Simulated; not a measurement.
Input

```
crystal:
  periodic: [false, false, false]
  atoms:
    - {symbol: C, position_ang: [0.166935, 0.559661, 2.164724]}
    - {symbol: N, position_ang: [0.064675, 0.303650, 1.053812]}
    - {symbol: H, position_ang: [0.262570, 0.798861, 3.202213]}
basis:
  gaussian: {orbitals: "def2-TZVPPD.json"}
hamiltonian: {xc: pbe0, dispersion: d4}
output: {orbitals: {seedname: orbitals}}
```

Launched as:

```sh
dft run in.yaml --threads 2 --pin off --events-out ev --progress --plain --max-ram 5222MiB
```

Geometry: PBE0-D4/def2-TZVP.

Level of theory: RKS PBE0-D4/def2-TZVPPD.

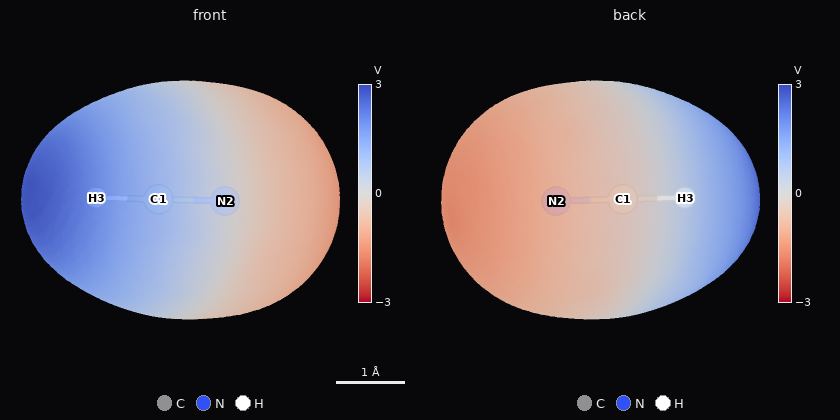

HCN. The electrostatic potential painted on the density surface at 0.002 e/bohr³, seen from the front and from behind; red is negative and blue positive.

Q: Where is the surface potential most negative and most positive?

A: The most negative region (about −1.6 V) lies over N2, the most positive (about +2.8 V) over H3. N2 is a likely acceptor of a hydrogen bond.

The PBE0-D4/def2-TZVPPD run behind this (3 atoms in its input) took 0.35 s of wall time on 2 threads of Intel Xeon Platinum 8488C. The host was shared, so the time is rough. The program was a development build.
